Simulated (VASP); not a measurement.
Geometry relaxation of Ga2Ge2Se3 (part 1 of 5)

The run: geometry relaxation of Ga2Ge2Se3 (7 atoms in the cell). Method and program: Kohn-Sham DFT of a periodic cell, PBE, VASP PAW PBE potentials, recommended, no spin polarisation (VASP 6.6.1).

The structure was built on a prototype by a generator; it need not be a known phase.

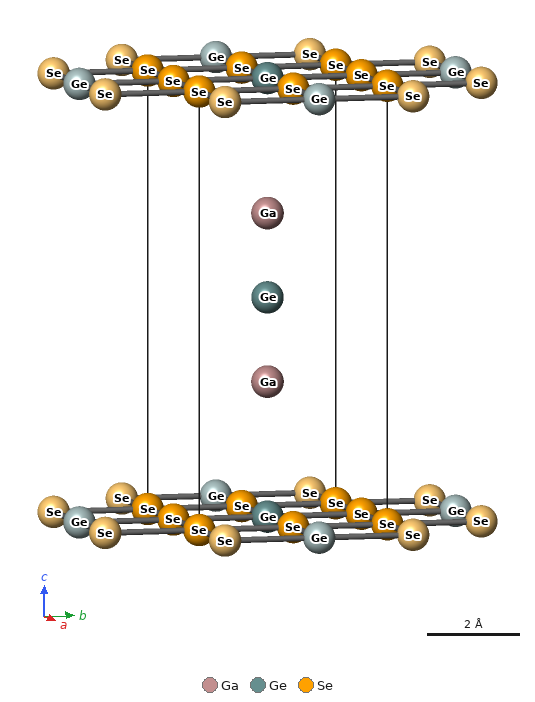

**Figure 1.** The structure as given in the input (ball-and-stick view of the cell of the calculation, seen slightly off an axis; neighbours outside the cell are drawn fainter). An atom can appear more than once, as a periodic image.

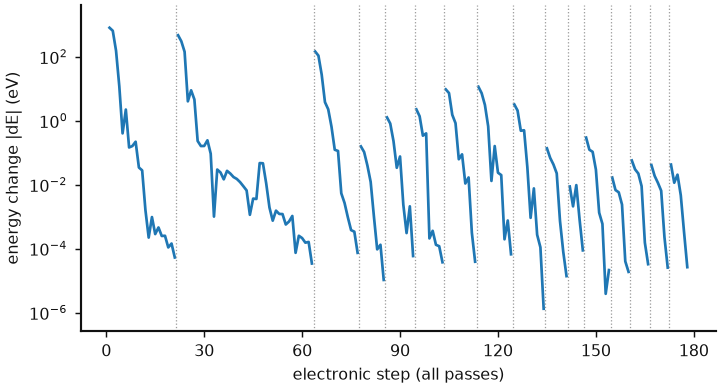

**Figure 2.** Convergence of the self-consistent field: energy change |dE| against the electronic step. Each stretch between dotted lines is the SCF of one geometry step of a relaxation. The 16 ionic steps take 5 to 42 electronic steps each. The density is held fixed in the first few steps, and dE rises again when its update begins.

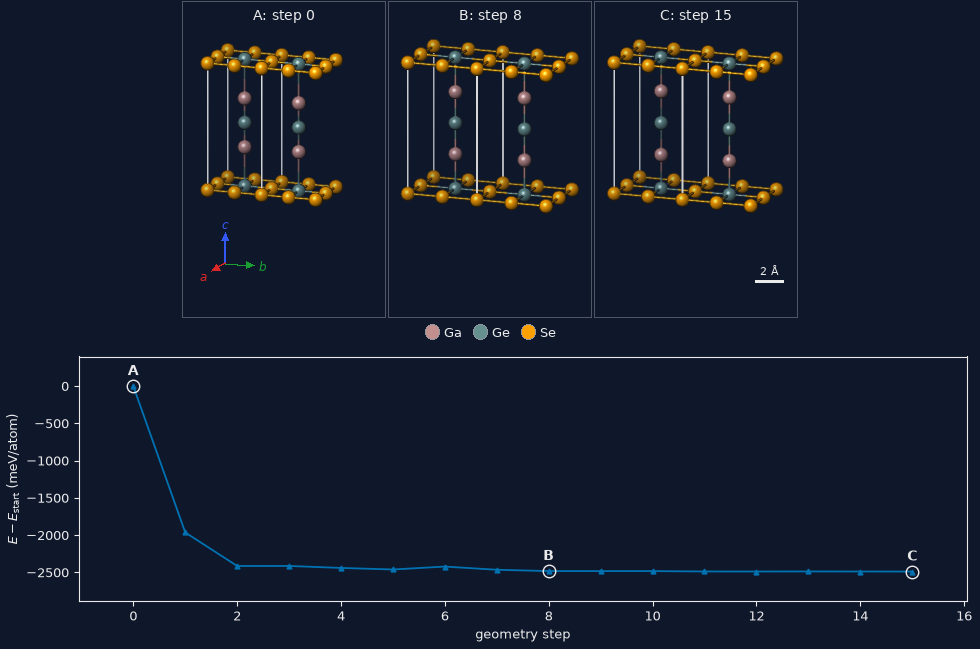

**Figure 3.** Frames of the relaxation (ball-and-stick view of the cell of the calculation, repeated 1 × 2 × 1, seen slightly off an axis) above the curves, on which the letters mark them (steps are counted from 0).

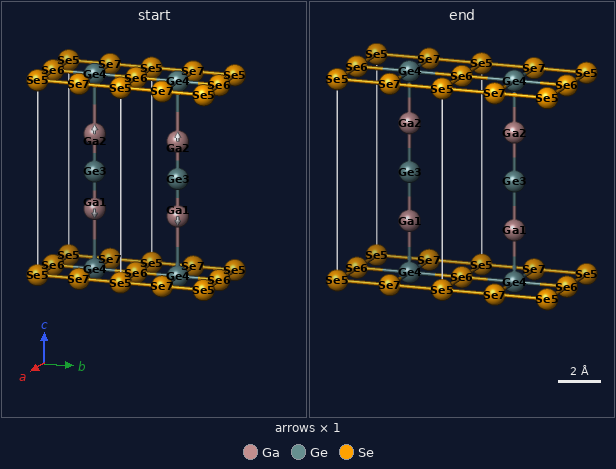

**Figure 4.** Before (left) and after (right) the relaxation, at one scale (ball-and-stick view of the cell of the calculation, repeated 1 × 2 × 1, seen slightly off an axis). The white arrows give the displacements (without the part carried along by the change of the cell), at true length. The largest moves relative to the cell, 0.50 Å, are those of Ga1 and Ga2. Ge and Se stay in place. The volume changes by +64.8 %, with a = b 4.242 → 5.359 Å (+26.3 %), c 9.598 → 9.910 Å (+3.3 %). Among the contacts that change: Ga1–Ge3 1.844 → 2.404 Å, Se5–Se6 2.121 → 2.680 Å, Ge4–Se6 2.121 → 2.680 Å, Ga1–Ge4 2.955 → 2.551 Å. The space group stays P4/mmm (No. 123). After 15 geometry steps the energy has fallen by 2488 meV per atom. The largest force component goes from 14 to 0.045 eV/Å. (Atoms are counted from 1 in the order of the input.)

The input that produced these results follows, with the program's output.

## INCAR
```
  ALGO = Fast
  EDIFF = 1E-4
  EDIFFG = -0.08
  ENCUT = 520
  GGA = PE
  IBRION = 2
  ISIF = 3
  ISMEAR = 0
  LASPH = T
  LCHARG = F
  LREAL = F
  LWAVE = F
  NELM = 60
  NSW = 24
  PREC = Normal
  SIGMA = 0.15
```

## KPOINTS
```
k-points
0
Gamma
  3 3 2
```

## POSCAR
```
Ga2Ge2Se3
1.0
    4.2415316900      0.0000000000      0.0000000000
    0.0000000000      4.2415316900      0.0000000000
    0.0000000000      0.0000000000      9.5980360400
Ga Ge Se
2 2 3
Direct
    0.5000000000      0.5000000000      0.3078444500
    0.5000000000      0.5000000000      0.6921555500
    0.5000000000      0.5000000000      0.5000000000
    0.5000000000      0.5000000000      0.0000000000
    0.0000000000      0.0000000000      0.0000000000
    0.5000000000      0.0000000000      0.0000000000
    0.0000000000      0.5000000000      0.0000000000
```

Run as:
```bash
cat potpaw_PBE.64/Ga_d/POTCAR potpaw_PBE.64/Ge_d/POTCAR potpaw_PBE.64/Se/POTCAR > POTCAR
mpirun -np 1 vasp_std > vasp.out
```

## OSZICAR
```
N       E                     dE             d eps       ncg     rms          rms(c)
DAV:   1     0.807533100275E+03    0.80753E+03   -0.34511E+04   605   0.317E+03
DAV:   2     0.160089940776E+03   -0.64744E+03   -0.63098E+03   532   0.898E+02
DAV:   3     0.588122987130E+01   -0.15421E+03   -0.15192E+03   621   0.236E+02
DAV:   4    -0.598338978230E+01   -0.11865E+02   -0.11771E+02   605   0.741E+01
DAV:   5    -0.638405384252E+01   -0.40066E+00   -0.39802E+00   640   0.135E+01    0.181E+01
RMM:   6    -0.415559102846E+01    0.22285E+01   -0.22315E+00   709   0.734E+00    0.140E+01
RMM:   7    -0.401017839577E+01    0.14541E+00   -0.90990E-01   698   0.516E+00    0.574E+00
RMM:   8    -0.417131501864E+01   -0.16114E+00   -0.65448E-01   725   0.371E+00    0.268E+00
RMM:   9    -0.395149853224E+01    0.21982E+00   -0.19229E-01   758   0.206E+00    0.831E-01
RMM:  10    -0.398583076164E+01   -0.34332E-01   -0.92263E-02   735   0.108E+00    0.891E-01
RMM:  11    -0.395788754062E+01    0.27943E-01   -0.37560E-02   690   0.720E-01    0.351E-01
RMM:  12    -0.395949822964E+01   -0.16107E-02   -0.29522E-02   710   0.468E-01    0.214E-01
RMM:  13    -0.395927752694E+01    0.22070E-03   -0.17519E-02   574   0.267E-01    0.156E-01
RMM:  14    -0.396024577477E+01   -0.96825E-03   -0.11080E-02   536   0.189E-01    0.804E-02
RMM:  15    -0.396052996750E+01   -0.28419E-03   -0.57755E-03   498   0.139E-01    0.319E-02
RMM:  16    -0.396098793073E+01   -0.45796E-03   -0.49705E-03   372   0.100E-01    0.348E-02
RMM:  17    -0.396123600946E+01   -0.24808E-03   -0.26577E-03   347   0.815E-02    0.255E-02
RMM:  18    -0.396148753330E+01   -0.25152E-03   -0.25762E-03   334   0.659E-02    0.367E-02
RMM:  19    -0.396159619477E+01   -0.10866E-03   -0.12149E-03   329   0.549E-02    0.182E-02
RMM:  20    -0.396174009656E+01   -0.14390E-03   -0.15067E-03   283   0.485E-02    0.124E-02
RMM:  21    -0.396179281288E+01   -0.52716E-04   -0.56719E-04   210   0.380E-02
   1 F= -.39617928E+01 E0= -.39234710E+01  d E =-.396179E+01
       N       E                     dE             d eps       ncg     rms          rms(c)
DAV:   1    -0.474156851638E+03   -0.47020E+03   -0.22710E+04   677   0.224E+03    0.159E+02
RMM:   2    -0.169954947493E+03    0.30420E+03   -0.11040E+03   848   0.197E+02    0.741E+01
RMM:   3    -0.269399716722E+02    0.14301E+03   -0.52875E+02   686   0.154E+02    0.576E+01
RMM:   4    -0.309664564020E+02   -0.40265E+01   -0.10277E+02   731   0.605E+01    0.383E+01
RMM:   5    -0.220753590925E+02    0.88911E+01   -0.53098E+01   682   0.333E+01    0.202E+01
RMM:   6    -0.174613630245E+02    0.46140E+01   -0.31230E+01   683   0.247E+01    0.185E+01
RMM:   7    -0.172296883196E+02    0.23167E+00   -0.14804E+01   671   0.227E+01    0.503E+00
RMM:   8    -0.173905908710E+02   -0.16090E+00   -0.49018E+00   671   0.100E+01    0.417E+00
RMM:   9    -0.175524625635E+02   -0.16187E+00   -0.24850E+00   675   0.675E+00    0.340E+00
RMM:  10    -0.173088422299E+02    0.24362E+00   -0.79133E-01   653   0.301E+00    0.110E+00
RMM:  11    -0.174015325628E+02   -0.92690E-01   -0.60338E-01   700   0.217E+00    0.107E+00
RMM:  12    -0.174025327559E+02   -0.10002E-02   -0.33367E-01   676   0.133E+00    0.369E-01
RMM:  13    -0.174321617548E+02   -0.29629E-01   -0.21604E-01   703   0.102E+00    0.332E-01
RMM:  14    -0.174561735109E+02   -0.24012E-01   -0.18799E-01   677   0.778E-01    0.351E-01
RMM:  15    -0.174708075153E+02   -0.14634E-01   -0.13793E-01   660   0.666E-01    0.160E-01
RMM:  16    -0.174977930773E+02   -0.26986E-01   -0.12334E-01   651   0.351E-01    0.127E-01
RMM:  17    -0.175200473707E+02   -0.22254E-01   -0.10586E-01   483   0.244E-01    0.248E-01
RMM:  18    -0.175372815836E+02   -0.17234E-01   -0.15102E-01   476   0.242E-01    0.286E-01
RMM:  19    -0.175523289015E+02   -0.15047E-01   -0.90863E-02   455   0.196E-01    0.356E-01
RMM:  20    -0.175643063797E+02   -0.11977E-01   -0.87559E-02   393   0.159E-01    0.383E-01
RMM:  21    -0.175732361137E+02   -0.89297E-02   -0.64874E-02   380   0.160E-01    0.440E-01
RMM:  22    -0.175798187623E+02   -0.65826E-02   -0.48503E-02   551   0.159E-01    0.490E-01
RMM:  23    -0.175809566686E+02   -0.11379E-02   -0.37830E-02   490   0.129E-01    0.381E-01
RMM:  24    -0.175846116493E+02   -0.36550E-02   -0.33981E-02   422   0.106E-01    0.368E-01
RMM:  25    -0.175881732443E+02   -0.35616E-02   -0.23113E-02   360   0.855E-02    0.386E-01
RMM:  26    -0.176354302420E+02   -0.47257E-01   -0.83311E-02   266   0.736E-02    0.364E-01
RMM:  27    -0.176819037329E+02   -0.46473E-01   -0.31556E-01   298   0.908E-02    0.340E-01
RMM:  28    -0.176928343703E+02   -0.10931E-01   -0.74827E-02   351   0.754E-02    0.305E-01
RMM:  29    -0.176947610432E+02   -0.19267E-02   -0.20292E-02   354   0.650E-02    0.274E-01
RMM:  30    -0.176955083837E+02   -0.74734E-03   -0.10540E-02   460   0.889E-02    0.218E-01
RMM:  31    -0.176970429132E+02   -0.15345E-02   -0.10720E-02   389   0.682E-02    0.219E-01
RMM:  32    -0.176982551911E+02   -0.12123E-02   -0.10897E-02   306   0.582E-02    0.220E-01
RMM:  33    -0.176994555813E+02   -0.12004E-02   -0.10530E-02   261   0.428E-02    0.224E-01
RMM:  34    -0.177000221059E+02   -0.56652E-03   -0.30180E-03   232   0.375E-02    0.229E-01
RMM:  35    -0.177007252632E+02   -0.70316E-03   -0.56371E-03   253   0.322E-02    0.243E-01
RMM:  36    -0.177017714016E+02   -0.10461E-02   -0.95310E-03   242   0.318E-02    0.252E-01
RMM:  37    -0.177016977267E+02    0.73675E-04   -0.16703E-03   202   0.262E-02    0.242E-01
RMM:  38    -0.177014463892E+02    0.25134E-03   -0.14906E-03   267   0.277E-02    0.221E-01
RMM:  39    -0.177016596238E+02   -0.21323E-03   -0.34196E-03   285   0.326E-02    0.215E-01
RMM:  40    -0.177015065694E+02    0.15305E-03   -0.53570E-04   327   0.384E-02    0.202E-01
RMM:  41    -0.177016681125E+02   -0.16154E-03   -0.25217E-04   260   0.353E-02    0.209E-01
RMM:  42    -0.177016339993E+02    0.34113E-04   -0.40175E-04   225   0.217E-02
   2 F= -.17701634E+02 E0= -.17604198E+02  d E =-.137398E+02
       N       E                     dE             d eps       ncg     rms          rms(c)
DAV:   1    -0.163090225376E+03   -0.14539E+03   -0.24987E+03   616   0.368E+02    0.916E+01
RMM:   2    -0.550662691269E+02    0.10802E+03   -0.80889E+02   675   0.309E+02    0.283E+01
RMM:   3    -0.275516349846E+02    0.27515E+02   -0.15055E+02   625   0.917E+01    0.180E+01
RMM:   4    -0.237529356265E+02    0.37987E+01   -0.37074E+01   664   0.440E+01    0.142E+01
RMM:   5    -0.214796614823E+02    0.22733E+01   -0.93789E+00   688   0.208E+01    0.875E+00
RMM:   6    -0.208309132211E+02    0.64875E+00   -0.58727E+00   699   0.157E+01    0.287E+00
RMM:   7    -0.209541839364E+02   -0.12327E+00   -0.12507E+00   726   0.618E+00    0.136E+00
RMM:   8    -0.208411014856E+02    0.11308E+00   -0.56852E-01   706   0.566E+00    0.473E-01
RMM:   9    -0.208464596690E+02   -0.53582E-02   -0.12489E-01   754   0.219E+00    0.267E-01
RMM:  10    -0.208491369583E+02   -0.26773E-02   -0.32269E-02   759   0.957E-01    0.844E-02
RMM:  11    -0.208500995091E+02   -0.96255E-03   -0.12068E-02   652   0.609E-01    0.504E-02
RMM:  12    -0.208504780514E+02   -0.37854E-03   -0.46235E-03   584   0.308E-01    0.256E-02
RMM:  13    -0.208508154093E+02   -0.33736E-03   -0.25252E-03   517   0.186E-01    0.182E-02
RMM:  14    -0.208508890522E+02   -0.73643E-04   -0.79495E-04   404   0.121E-01
   3 F= -.20850889E+02 E0= -.20813562E+02  d E =-.168891E+02
       N       E                     dE             d eps       ncg     rms          rms(c)
DAV:   1    -0.210080033253E+02   -0.15719E+00   -0.32519E+00   628   0.173E+01    0.238E+00
RMM:   2    -0.209034178531E+02    0.10459E+00   -0.37412E-01   640   0.499E+00    0.117E+00
RMM:   3    -0.208637903183E+02    0.39628E-01   -0.81950E-02   679   0.206E+00    0.671E-01
RMM:   4    -0.208515839065E+02    0.12206E-01   -0.34845E-02   683   0.120E+00    0.184E-01
RMM:   5    -0.208505806576E+02    0.10032E-02   -0.66059E-03   714   0.585E-01    0.102E-01
RMM:   6    -0.208506750869E+02   -0.94429E-04   -0.18354E-03   674   0.310E-01    0.771E-02
RMM:   7    -0.208505432811E+02    0.13181E-03   -0.35959E-04   417   0.127E-01    0.224E-02
RMM:   8    -0.208505537409E+02   -0.10460E-04   -0.12452E-04   320   0.769E-02
   4 F= -.20850554E+02 E0= -.20809884E+02  d E =-.168888E+02
       N       E                     dE             d eps       ncg     rms          rms(c)
DAV:   1    -0.221192460621E+02   -0.12687E+01   -0.22618E+01   534   0.273E+01    0.538E+00
RMM:   2    -0.213065848629E+02    0.81266E+00   -0.10964E+00   667   0.669E+00    0.313E+00
RMM:   3    -0.210777489079E+02    0.22884E+00   -0.39028E-01   641   0.364E+00    0.135E+00
RMM:   4    -0.211114061203E+02   -0.33657E-01   -0.15613E-01   686   0.193E+00    0.109E+00
RMM:   5    -0.210355443478E+02    0.75862E-01   -0.76254E-02   645   0.139E+00    0.211E-01
RMM:   6    -0.210379329737E+02   -0.23886E-02   -0.19620E-02   733   0.677E-01    0.278E-01
RMM:   7    -0.210376272762E+02    0.30570E-03   -0.49304E-03   619   0.307E-01    0.203E-01
RMM:   8    -0.210355297861E+02    0.20975E-02   -0.10522E-03   534   0.160E-01    0.469E-02
RMM:   9    -0.210354713659E+02    0.58420E-04   -0.59002E-04   448   0.904E-02
   5 F= -.21035471E+02 E0= -.20999349E+02  d E =-.184918E+00
       N       E                     dE             d eps       ncg     rms          rms(c)
DAV:   1    -0.232983095938E+02   -0.22628E+01   -0.42453E+01   548   0.370E+01    0.750E+00
RMM:   2    -0.219230148077E+02    0.13753E+01   -0.23091E+00   676   0.929E+00    0.495E+00
RMM:   3    -0.215834927706E+02    0.33952E+00   -0.45226E-01   691   0.415E+00    0.338E+00
RMM:   4    -0.211827005244E+02    0.40079E+00   -0.53447E-01   628   0.365E+00    0.524E-01
RMM:   5    -0.211824923455E+02    0.20818E-03   -0.74689E-02   753   0.157E+00    0.287E-01
RMM:   6    -0.211821334036E+02    0.35894E-03   -0.13974E-02   750   0.599E-01    0.985E-02
RMM:   7    -0.211822648939E+02   -0.13149E-03   -0.32769E-03   643   0.263E-01    0.904E-02
RMM:   8    -0.211821463366E+02    0.11856E-03   -0.11278E-03   499   0.135E-01    0.262E-02
RMM:   9    -0.211821836235E+02   -0.37287E-04   -0.34859E-04   369   0.840E-02
   6 F= -.21182184E+02 E0= -.21144406E+02  d E =-.331630E+00
       N       E                     dE             d eps       ncg     rms          rms(c)
DAV:   1    -0.307342487190E+02   -0.95521E+01   -0.18987E+02   534   0.759E+01    0.158E+01
RMM:   2    -0.234247945085E+02    0.73095E+01   -0.10143E+01   680   0.198E+01    0.926E+00
RMM:   3    -0.218965420262E+02    0.15283E+01   -0.21212E+00   723   0.896E+00    0.564E+00
RMM:   4    -0.210628687564E+02    0.83367E+00   -0.20269E+00   643   0.710E+00    0.271E+00
RMM:   5    -0.210007410455E+02    0.62128E-01   -0.32063E-01   756   0.316E+00    0.141E+00
RMM:   6    -0.209120901416E+02    0.88651E-01   -0.59760E-02   706   0.145E+00    0.508E-01
RMM:   7    -0.209229508993E+02   -0.10861E-01   -0.15261E-02   694   0.662E-01    0.628E-01
RMM:   8    -0.209062050397E+02    0.16746E-01   -0.10660E-02   640   0.461E-01    0.808E-02
RMM:   9    -0.209065181843E+02   -0.31314E-03   -0.33190E-03   608   0.218E-01    0.754E-02
RMM:  10    -0.209064793156E+02    0.38869E-04   -0.65321E-04   449   0.112E-01
   7 F= -.20906479E+02 E0= -.20848427E+02  d E =-.559256E-01
       N       E                     dE             d eps       ncg     rms          rms(c)
DAV:   1    -0.324563009372E+02   -0.11550E+02   -0.17484E+02   534   0.775E+01    0.157E+01
RMM:   2    -0.252044018773E+02    0.72519E+01   -0.13879E+01   659   0.231E+01    0.924E+00
RMM:   3    -0.220940041247E+02    0.31104E+01   -0.26180E+00   692   0.120E+01    0.562E+00
RMM:   4    -0.214263928054E+02    0.66761E+00   -0.13178E+00   673   0.639E+00    0.286E+00
RMM:   5    -0.214133369022E+02    0.13056E-01   -0.71262E-01   685   0.400E+00    0.162E+00
RMM:   6    -0.212524477443E+02    0.16089E+00   -0.92423E-02   704   0.170E+00    0.953E-01
RMM:   7    -0.212288242101E+02    0.23624E-01   -0.22784E-02   735   0.758E-01    0.711E-01
RMM:   8    -0.212089314007E+02    0.19893E-01   -0.29403E-02   676   0.598E-01    0.218E-01
RMM:   9    -0.212087362878E+02    0.19511E-03   -0.31427E-03   583   0.303E-01    0.141E-01
RMM:  10    -0.212079804447E+02    0.75584E-03   -0.13874E-03   546   0.155E-01    0.223E-02
RMM:  11    -0.212080468433E+02   -0.66399E-04   -0.58213E-04   422   0.944E-02
   8 F= -.21208047E+02 E0= -.21170789E+02  d E =-.357493E+00
       N       E                     dE             d eps       ncg     rms          rms(c)
DAV:   1    -0.244394667014E+02   -0.32315E+01   -0.46543E+01   610   0.563E+01    0.100E+01
RMM:   2    -0.223605384326E+02    0.20789E+01   -0.53710E+00   619   0.193E+01    0.556E+00
RMM:   3    -0.218759379984E+02    0.48460E+00   -0.80635E-01   655   0.622E+00    0.372E+00
RMM:   4    -0.213746740693E+02    0.50126E+00   -0.60264E-01   628   0.504E+00    0.117E+00
RMM:   5    -0.213395320653E+02    0.35142E-01   -0.21257E-01   704   0.270E+00    0.640E-01
RMM:   6    -0.213386174102E+02    0.91466E-03   -0.33317E-02   753   0.115E+00    0.509E-01
RMM:   7    -0.213309942601E+02    0.76232E-02   -0.97864E-03   710   0.626E-01    0.960E-02
RMM:   8    -0.213307231817E+02    0.27108E-03   -0.22676E-03   649   0.320E-01    0.556E-02
RMM:   9    -0.213308327487E+02   -0.10957E-03   -0.90068E-04   548   0.171E-01    0.296E-02
RMM:  10    -0.213308314345E+02    0.13141E-05   -0.21192E-04   351   0.971E-02
   9 F= -.21330831E+02 E0= -.21290896E+02  d E =-.122785E+00
       N       E                     dE             d eps       ncg     rms          rms(c)
DAV:   1    -0.214674468333E+02   -0.13661E+00   -0.17820E+00   626   0.122E+01    0.201E+00
RMM:   2    -0.213990100010E+02    0.68437E-01   -0.22769E-01   618   0.377E+00    0.139E+00
RMM:   3    -0.213564658139E+02    0.42544E-01   -0.39992E-02   644   0.137E+00    0.827E-01
RMM:   4    -0.213339243632E+02    0.22541E-01   -0.30855E-02   635   0.120E+00    0.173E-01
RMM:   5    -0.213331902482E+02    0.73411E-03   -0.69259E-03   747   0.485E-01    0.901E-02
RMM:   6    -0.213331110482E+02    0.79200E-04   -0.10751E-03   559   0.254E-01    0.490E-02
RMM:   7    -0.213331248093E+02   -0.13761E-04   -0.31242E-04   383   0.125E-01
```

Timing: the PBE cell relaxation behind this (7 atoms in its input) took 7.3 min (wall time) on one MPI rank of Intel Xeon Platinum 8488C (Sapphire Rapids). The host was shared with other jobs, which can slow a run.
